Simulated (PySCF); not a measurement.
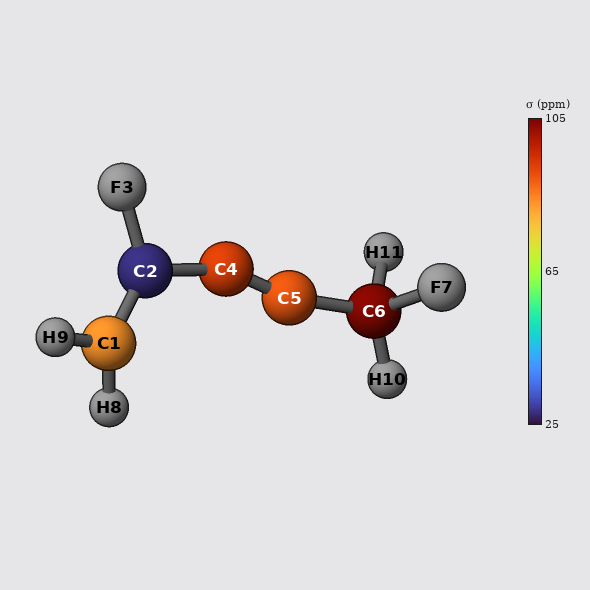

Atoms are coloured by their isotropic NMR shieldings (C only, the others grey). Geometry: a frame of a GFN2-xTB molecular-dynamics simulation, not a minimum. Properties computed with GIAO PBE0/pcSseg-1 NMR shielding, non-relativistic, gas phase (PySCF 2.14.0).

Which C atom is the most shielded (lowest chemical shift)?

Answer. C6 (103.4 ppm).

Which C atom is the least shielded (highest chemical shift)?

Answer. C2 (28.7 ppm).

How wide is the range of C shifts?

Answer. 74.7 ppm.

Give the isotropic NMR shieldings of the C atoms atom by atom.

| atom | σ (ppm) |
| --- | --- |
| C1 | 82.7 |
| C2 | 28.7 |
| C4 | 92.2 |
| C5 | 89.0 |
| C6 | 103.4 |

The PBE0/pcSseg-1 NMR shielding run behind this (11 atoms in its input) took 28 s (wall time) on one thread (processor not recorded).
